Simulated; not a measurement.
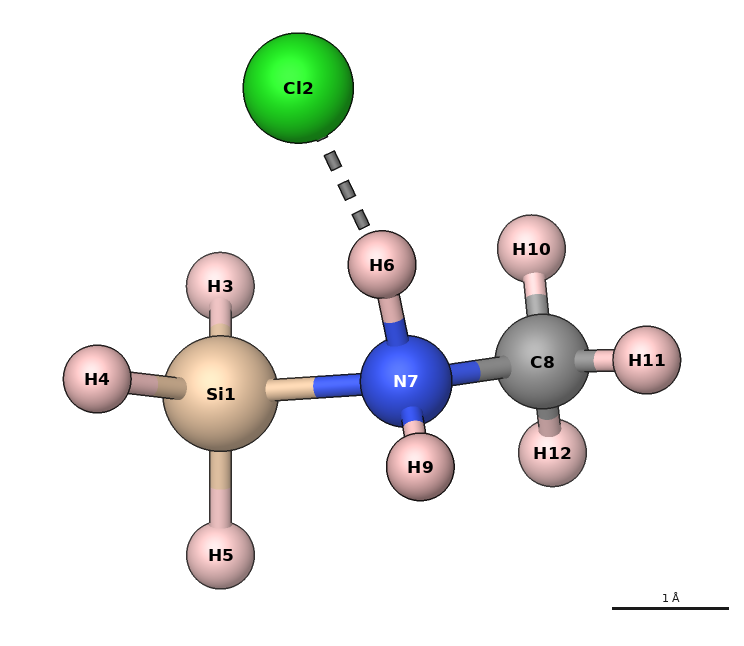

The picture comes from a calculation with the program.

Broken lines mark hydrogen bonds. Geometry: start.

Give donor, acceptor, H···A distance and D–H···A angle of each hydrogen bond.

```json
{"D–H···A": "N7–H6···Cl2", "D–H (Å)": "1.14", "H···A (Å)": "1.70", "angle (°)": "151", "kind": "intermolecular"}
```

Cost: the PBE0-D4/def2-SVP run behind this (12 atoms in its input) took 45 s on 4 threads of Intel Xeon 6975P-C. The host was shared, and the program was a development build.
